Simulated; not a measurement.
Geometry relaxation, with input and output: Ba7BiTi7O24 (charge +1) (part 1 of 2)

The run: geometry relaxation of Ba7BiTi7O24 (defect cell, 39 atoms in the cell, total charge +1). Method and program: DFT, PBEsol, PAW, plane waves.

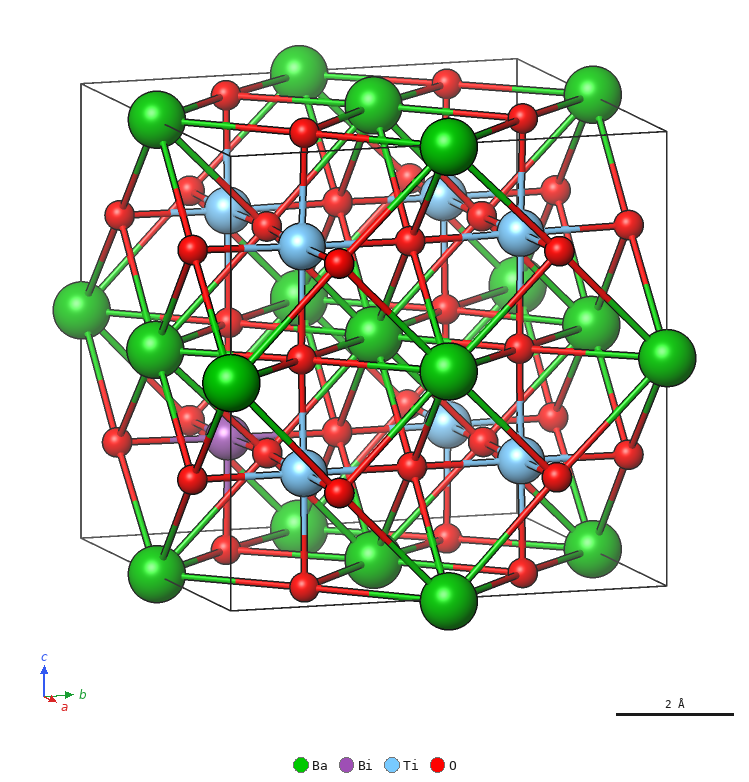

The starting structure (ball-and-stick view of the cell of the calculation, seen slightly off an axis).

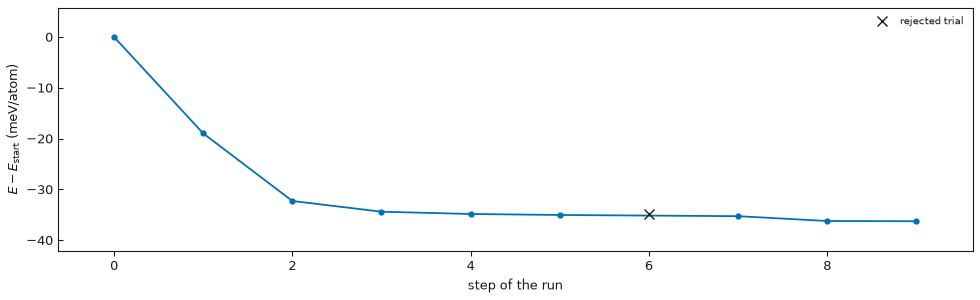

Progress of the relaxation, step by step (the first geometry is step 0 here and step 1 in the log).

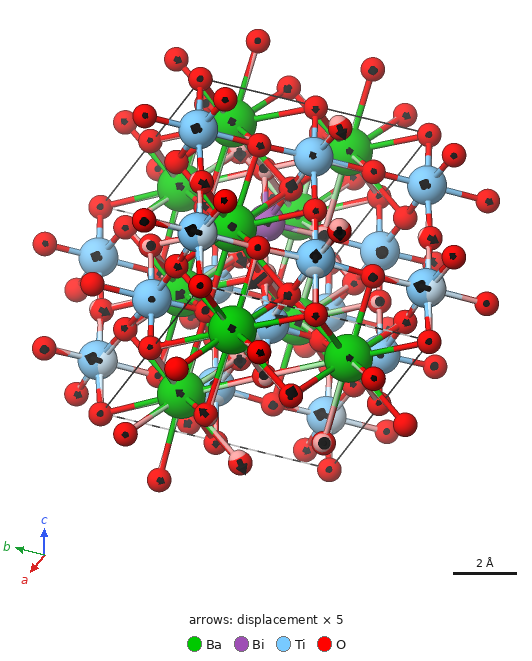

Start (faint) and end (solid) with the displacements as black arrows, magnified 5 times (ball-and-stick view of the cell of the calculation (origin shifted), with bonded neighbours outside it, seen at an oblique angle). The energy falls by 36.3 meV per atom in 9 geometry steps. The largest force component goes from 3.1 to 0.026 eV/Å. The line search rejected the trial step at point 6 (counted from 0) and went back. The largest move is that of O16, 0.17 Å. By element the largest moves are O 0.17 Å, Ti 0.16 Å, Ba 0.08 Å, Bi 0.06 Å. The cell doesn't change. Among the contacts that change: Ti9–O29 1.942 → 2.144 Å, Ti9–O35 1.990 → 2.153 Å, Ba7–O28 2.754 → 2.912 Å, Ti13–O21 1.969 → 2.123 Å. Among the angles that change: O32–Ti10–O34 178.7° → 166.6°, Bi8–O16–Ti9 178.2° → 167.6°, Ba6–O16–Ti9 90.0° → 99.3°. (Atoms are counted from 1 in the order of the input.)

The input that produced these results follows, with the program's output.

Input file:
```yaml
crystal:
  lattice:
    - [7.940420, 0.000000, 0.000000]
    - [0.000000, 7.940420, 0.000000]
    - [0.000000, 0.000000, 7.940420]
  atoms:
    - { symbol: Ba, position: [0.996468, 0.002787, 0.500544] }
    - { symbol: Ba, position: [0.002081, 0.499729, 0.993869] }
    - { symbol: Ba, position: [0.000739, 0.499825, 0.499471] }
    - { symbol: Ba, position: [0.498750, 0.002759, 0.000446] }
    - { symbol: Ba, position: [0.501335, 0.998392, 0.494606] }
    - { symbol: Ba, position: [0.499290, 0.499752, 0.004731] }
    - { symbol: Ba, position: [0.501020, 0.499841, 0.499454] }
    - { symbol: Bi, position: [0.251699, 0.250429, 0.247479] }
    - { symbol: Ti, position: [0.249033, 0.251032, 0.747078] }
    - { symbol: Ti, position: [0.249281, 0.755494, 0.247740] }
    - { symbol: Ti, position: [0.250415, 0.744910, 0.749427] }
    - { symbol: Ti, position: [0.751051, 0.253086, 0.249383] }
    - { symbol: Ti, position: [0.745380, 0.250497, 0.747347] }
    - { symbol: Ti, position: [0.750849, 0.751285, 0.249815] }
    - { symbol: Ti, position: [0.746170, 0.751796, 0.749439] }
    - { symbol: O, position: [0.248317, 0.247368, 0.000608] }
    - { symbol: O, position: [0.247178, 0.253608, 0.499767] }
    - { symbol: O, position: [0.247351, 0.754166, 0.997782] }
    - { symbol: O, position: [0.250096, 0.749821, 0.502310] }
    - { symbol: O, position: [0.748126, 0.255782, 0.997589] }
    - { symbol: O, position: [0.747649, 0.248939, 0.499452] }
    - { symbol: O, position: [0.749872, 0.755763, 0.001963] }
    - { symbol: O, position: [0.754332, 0.746723, 0.497080] }
    - { symbol: O, position: [0.002812, 0.248357, 0.246334] }
    - { symbol: O, position: [0.000038, 0.249081, 0.750744] }
    - { symbol: O, position: [0.004803, 0.746643, 0.253761] }
    - { symbol: O, position: [0.000171, 0.754140, 0.750145] }
    - { symbol: O, position: [0.500556, 0.255399, 0.253370] }
    - { symbol: O, position: [0.493527, 0.256661, 0.750807] }
    - { symbol: O, position: [0.501750, 0.750268, 0.250830] }
    - { symbol: O, position: [0.499471, 0.747682, 0.747328] }
    - { symbol: O, position: [0.250664, 0.996798, 0.251134] }
    - { symbol: O, position: [0.250817, 0.002559, 0.750260] }
    - { symbol: O, position: [0.253281, 0.500542, 0.245981] }
    - { symbol: O, position: [0.254087, 0.501543, 0.752075] }
    - { symbol: O, position: [0.751551, 0.997532, 0.249202] }
    - { symbol: O, position: [0.749650, 0.998808, 0.754016] }
    - { symbol: O, position: [0.751454, 0.501018, 0.249639] }
    - { symbol: O, position: [0.748115, 0.498208, 0.745957] }
  symmetry: { detect: false }
kpoints:
  mp_grid: { grid: [1, 1, 1], shift: [0.25, 0.25, 0.25] }
hamiltonian:
  xc: pbesol
total_charge: 1
scf:
  occupations: { method: fermi_dirac, width: 0.01 }
relax:
  f_tol: 0.03
  max_steps: 80
  escape_saddle: false
  adjacent_minimum: "off"
output:
  forces: true
  eigenvalues: true
  populations: true
  charged_corrections: { epsilon: 300 }
```

Launched with:
```bash
dft run in.yaml --threads 8 --pin off --max-ram 13300MiB --runs-dir r --events-out ev --progress --plain
```

What the program printed:
```
Pseudopotentials: kind: paw
Functional definition: PBEsol
  exchange = pbesol_x
  correlation = pbesol_c
Crystal: 39 atoms, lattice volume = 500.646 Å³
Basis set: ecut = 420 eV, 9795 PW (Γ), exchange–correlation on 108×108×108 points (8 copies of the dense FFT grid, shifted against one another)
Bands: 195, of which v1, the nominal top of the filled ones, is band 156 counted from 1 (155 counted from 0)
Symmetry: 1 space group operations
k-points: 1
Non-local potential: Ba, projectors of the file, l = 0: 3, l = 1: 2, l = 2: 2, l = 3: 2
Non-local potential: Bi, projectors of the file, l = 0: 2, l = 1: 2, l = 2: 2, l = 3: 2
Non-local potential: Ti, projectors of the file, l = 0: 3, l = 1: 2, l = 2: 3, l = 3: 1
Non-local potential: O, projectors of the file, l = 0: 2, l = 1: 2, l = 2: 1
PAW form: soft (Blöchl's): semilocal exchange-correlation on the pseudo side does not see the compensation charge
PAW frozen core: Ba, regenerated for the run's functional, and the local potential with it (the file was generated under x = pbe(κ = 0.804, μ = 0.2195149727645171), c = pbe(β = 0.06672455060314922))
PAW frozen core: Bi, regenerated for the run's functional, and the local potential with it (the file was generated under x = pbe(κ = 0.804, μ = 0.2195149727645171), c = pbe(β = 0.06672455060314922))
PAW frozen core: Ti, regenerated for the run's functional, and the local potential with it (the file was generated under x = pbe(κ = 0.804, μ = 0.2195149727645171), c = pbe(β = 0.06672455060314922))
PAW frozen core: O, regenerated for the run's functional, and the local potential with it (the file was generated under x = pbe(κ = 0.804, μ = 0.2195149727645171), c = pbe(β = 0.06672455060314922))
PAW one-centre angular grid: Ba, 194 points (default); XC on 64 Gauss nodes
PAW one-centre angular grid: Bi, 590 points (default); XC on 64 Gauss nodes
PAW one-centre angular grid: Ti, 590 points (default); XC on 64 Gauss nodes
PAW one-centre angular grid: O, 110 points (default); XC on 64 Gauss nodes
Initial density: superposition of atomic densities (neutral atoms scaled as one to the charged cell's electrons: chi_scale 0, normalization atom), corrected by the library's trained network
Initial wavefunctions: pseudopotential atomic-orbital guess
Functional: x = pbesol(κ = 0.804, μ = 0.12345679012345678), c = pbesol(β = 0.046)
SCF iter   1: F=—  HF=-84118.824611 eV  |F-HF|=—  |Δ(HF+E_count)|=         —  Δρ=2.98e-2  dr2=6.50e0  ethr=1.77e-3  ⟨swp⟩=7.0  Hψ=875  notcnv=0  defer=1
preconditioner: auto → LDOS  [metal: Δε(μ)=0.009 eV  Ē_g=12.303 eV  σ=0.010 eV  W_gap=0.21  n_scr=146 (ndim 8)  ℏωp=26.6 eV  f_vac=0.031  D(μ)=95.54/eV (n_scr^D=1742)  β→1.0]
SCF iter   2: F=—  HF=-84119.369323 eV  |F-HF|=—  |Δ(HF+E_count)|=   5.45e-1  Δρ=4.07e-2  dr2=9.23e0  ethr=1.77e-3  ⟨swp⟩=3.0  Hψ=545  notcnv=0  defer=31
SCF iter   3: F=—  HF=-84118.340925 eV  |F-HF|=—  |Δ(HF+E_count)|=    1.03e0  Δρ=2.49e-2  dr2=3.57e0  ethr=1.77e-3  ⟨swp⟩=3.0  Hψ=245  notcnv=0  defer=31
SCF iter   4: F=—  HF=-84118.141861 eV  |F-HF|=—  |Δ(HF+E_count)|=   1.99e-1  Δρ=1.75e-2  dr2=1.93e0  ethr=1.14e-3  ⟨swp⟩=3.0  Hψ=328  notcnv=0  defer=31
SCF iter   5: F=—  HF=-84118.023513 eV  |F-HF|=—  |Δ(HF+E_count)|=   1.18e-1  Δρ=1.32e-2  dr2=1.23e0  ethr=6.18e-4  ⟨swp⟩=2.0  Hψ=232  notcnv=0  defer=31
SCF iter   6: F=—  HF=-84118.002887 eV  |F-HF|=—  |Δ(HF+E_count)|=   2.06e-2  Δρ=1.09e-2  dr2=7.97e-1  ethr=3.93e-4  ⟨swp⟩=2.0  Hψ=232  notcnv=0  defer=31
SCF iter   7: F=—  HF=-84117.988137 eV  |F-HF|=—  |Δ(HF+E_count)|=   1.47e-2  Δρ=9.89e-3  dr2=6.35e-1  ethr=2.55e-4  ⟨swp⟩=2.0  Hψ=171  notcnv=0  defer=31
SCF iter   8: F=—  HF=-84117.973679 eV  |F-HF|=—  |Δ(HF+E_count)|=   1.45e-2  Δρ=8.42e-3  dr2=5.07e-1  ethr=2.03e-4  ⟨swp⟩=2.0  Hψ=231  notcnv=0  defer=31
SCF iter   9: F=—  HF=-84117.968499 eV  |F-HF|=—  |Δ(HF+E_count)|=   5.18e-3  Δρ=6.24e-3  dr2=2.64e-1  ethr=1.62e-4  ⟨swp⟩=2.0  Hψ=233  notcnv=0  defer=31
SCF iter  10: F=—  HF=-84117.949142 eV  |F-HF|=—  |Δ(HF+E_count)|=   1.94e-2  Δρ=3.69e-3  dr2=1.07e-1  ethr=8.46e-5  ⟨swp⟩=2.0  Hψ=328  notcnv=0  defer=31
SCF iter  11: F=—  HF=-84117.949671 eV  |F-HF|=—  |Δ(HF+E_count)|=   5.28e-4  Δρ=2.90e-3  dr2=7.15e-2  ethr=3.44e-5  ⟨swp⟩=2.0  Hψ=232  notcnv=0  defer=31
SCF iter  12: F=—  HF=-84117.946254 eV  |F-HF|=—  |Δ(HF+E_count)|=   3.42e-3  Δρ=2.56e-3  dr2=5.30e-2  ethr=2.29e-5  ⟨swp⟩=3.0  Hψ=236  notcnv=0  defer=31
SCF iter  13: F=—  HF=-84117.945282 eV  |F-HF|=—  |Δ(HF+E_count)|=   9.72e-4  Δρ=1.77e-3  dr2=2.29e-2  ethr=1.70e-5  ⟨swp⟩=2.0  Hψ=170  notcnv=0  defer=31
SCF iter  14: F=—  HF=-84117.945336 eV  |F-HF|=—  |Δ(HF+E_count)|=   5.33e-5  Δρ=1.27e-3  dr2=1.12e-2  ethr=7.34e-6  ⟨swp⟩=2.0  Hψ=171  notcnv=0  defer=31
SCF iter  15: F=—  HF=-84117.944640 eV  |F-HF|=—  |Δ(HF+E_count)|=   6.96e-4  Δρ=1.03e-3  dr2=7.46e-3  ethr=3.58e-6  ⟨swp⟩=2.0  Hψ=355  notcnv=0  defer=31
SCF iter  16: F=—  HF=-84117.944281 eV  |F-HF|=—  |Δ(HF+E_count)|=   3.59e-4  Δρ=7.43e-4  dr2=3.79e-3  ethr=2.39e-6  ⟨swp⟩=2.0  Hψ=242  notcnv=0  defer=31
SCF iter  17: F=—  HF=-84117.944174 eV  |F-HF|=—  |Δ(HF+E_count)|=   1.07e-4  Δρ=5.63e-4  dr2=2.22e-3  ethr=1.21e-6  ⟨swp⟩=2.0  Hψ=230  notcnv=0  defer=31
SCF iter  18: F=—  HF=-84117.944121 eV  |F-HF|=—  |Δ(HF+E_count)|=   5.32e-5  Δρ=4.73e-4  dr2=1.60e-3  ethr=7.12e-7  ⟨swp⟩=2.0  Hψ=228  notcnv=0  defer=31
SCF iter  19: F=—  HF=-84117.944071 eV  |F-HF|=—  |Δ(HF+E_count)|=   4.96e-5  Δρ=3.99e-4  dr2=1.15e-3  ethr=5.12e-7  ⟨swp⟩=1.0  Hψ=164  notcnv=0  defer=31
SCF iter  20: F=—  HF=-84117.944037 eV  |F-HF|=—  |Δ(HF+E_count)|=   3.42e-5  Δρ=3.25e-4  dr2=7.32e-4  ethr=3.69e-7  ⟨swp⟩=2.0  Hψ=169  notcnv=0  defer=31
relax step   1: F+E_penalty+E_count = -84117.94395758 eV  Δ(F+E_penalty+E_count) = +0.000e0 eV  max|allowed force component| = 3.104e0 eV/Å  Δτ_max = 0.0000 Å  (28 SCF iters, dr2 threshold 2.25e-5 eV, accepted)
Initial density: handed on by an earlier stage of this run
Initial wavefunctions: those handed on with the density
preconditioner: auto → LDOS  [insulator: Δε(μ)=0.091 eV  Ē_g=12.408 eV  σ=0.010 eV  W_gap=0.98  n_scr=146 (ndim 8)  ℏωp=26.6 eV  f_vac=0.035  D(μ)=4.20/eV (n_scr^D=18)  ε∞_Penn≈5.6  β→1.0]
preconditioner: auto → Resta (q_TF=auto, 2.522 Å⁻¹)  ε∞=5.1  [insulator: Δε(μ)=0.145 eV  Ē_g=13.085 eV  σ=0.010 eV  W_gap=1.00  n_scr=146 (ndim 8)  ℏωp=26.6 eV  f_vac=0.036  D(μ)=0.30/eV (n_scr^D=0)  ε∞_Penn≈5.1  β→0.5]
relax step   2: F+E_penalty+E_count = -84118.68431107 eV  Δ(F+E_penalty+E_count) = -7.404e-1 eV  max|allowed force component| = 1.277e0 eV/Å  Δτ_max = 0.1960 Å  (19 SCF iters, dr2 threshold 1.00e-4 eV, accepted)
preconditioner: auto → LDOS  [insulator: Δε(μ)=0.044 eV  Ē_g=12.556 eV  σ=0.010 eV  W_gap=0.80  n_scr=146 (ndim 8)  ℏωp=26.6 eV  f_vac=0.031  D(μ)=35.92/eV (n_scr^D=388)  ε∞_Penn≈5.5  β→1.0]
relax step   3: F+E_penalty+E_count = -84119.20306707 eV  Δ(F+E_penalty+E_count) = -5.188e-1 eV  max|allowed force component| = 4.031e-1 eV/Å  Δτ_max = 0.1323 Å  (22 SCF iters, dr2 threshold 1.00e-4 eV, accepted)
preconditioner: auto → LDOS  [insulator: Δε(μ)=0.024 eV  Ē_g=12.570 eV  σ=0.010 eV  W_gap=0.54  n_scr=146 (ndim 8)  ℏωp=26.6 eV  f_vac=0.033  D(μ)=72.44/eV (n_scr^D=1140)  ε∞_Penn≈5.5  β→1.0]
relax step   4: F+E_penalty+E_count = -84119.28531267 eV  Δ(F+E_penalty+E_count) = -8.225e-2 eV  max|allowed force component| = 2.131e-1 eV/Å  Δτ_max = 0.0409 Å  (22 SCF iters, dr2 threshold 1.62e-5 eV, accepted)
preconditioner: auto → LDOS  [insulator: Δε(μ)=0.024 eV  Ē_g=12.563 eV  σ=0.010 eV  W_gap=0.53  n_scr=146 (ndim 8)  ℏωp=26.6 eV  f_vac=0.032  D(μ)=80.96/eV (n_scr^D=1356)  ε∞_Penn≈5.5  β→1.0]
relax step   5: F+E_penalty+E_count = -84119.30289807 eV  Δ(F+E_penalty+E_count) = -1.759e-2 eV  max|allowed force component| = 2.353e-1 eV/Å  Δτ_max = 0.0303 Å  (23 SCF iters, dr2 threshold 4.53e-6 eV, accepted)
preconditioner: auto → LDOS  [metal: Δε(μ)=0.011 eV  Ē_g=12.560 eV  σ=0.010 eV  W_gap=0.25  n_scr=146 (ndim 8)  ℏωp=26.6 eV  f_vac=0.032  D(μ)=122.63/eV (n_scr^D=2516)  β→1.0]
relax step   6: F+E_penalty+E_count = -84119.31045245 eV  Δ(F+E_penalty+E_count) = -7.554e-3 eV  max|allowed force component| = 1.158e-1 eV/Å  Δτ_max = 0.0101 Å  (13 SCF iters, dr2 threshold 1.55e-5 eV, accepted)
preconditioner: auto → LDOS  [insulator: Δε(μ)=0.061 eV  Ē_g=12.625 eV  σ=0.010 eV  W_gap=0.91  n_scr=146 (ndim 8)  ℏωp=26.6 eV  f_vac=0.032  D(μ)=20.19/eV (n_scr^D=170)  ε∞_Penn≈5.4  β→1.0]
relax step   7: F+E_penalty+E_count = -84119.30111390 eV  Δ(F+E_penalty+E_count) = +9.339e-3 eV  max|allowed force component| = 3.612e-1 eV/Å  Δτ_max = 0.1380 Å  (20 SCF iters, dr2 threshold 3.24e-6 eV, rejected (line search))
preconditioner: auto → LDOS  [insulator: Δε(μ)=0.027 eV  Ē_g=12.678 eV  σ=0.010 eV  W_gap=0.59  n_scr=146 (ndim 8)  ℏωp=26.6 eV  f_vac=0.032  D(μ)=74.70/eV (n_scr^D=1212)  ε∞_Penn≈5.4  β→1.0]
relax step   8: F+E_penalty+E_count = -84119.31971331 eV  Δ(F+E_penalty+E_count) = -9.261e-3 eV  max|allowed force component| = 5.101e-1 eV/Å  Δτ_max = 0.0690 Å  (28 SCF iters, accepted)
preconditioner: auto → LDOS  [metal: Δε(μ)=0.013 eV  Ē_g=12.657 eV  σ=0.010 eV  W_gap=0.31  n_scr=146 (ndim 8)  ℏωp=26.6 eV  f_vac=0.033  D(μ)=114.89/eV (n_scr^D=2300)  β→1.0]
```

Time and hardware: the PBEsol relaxation behind this (39 atoms in its input) took 75 s (wall time) on 8 threads of Arm Neoverse V1. The host was shared with other jobs. The program was a development build.
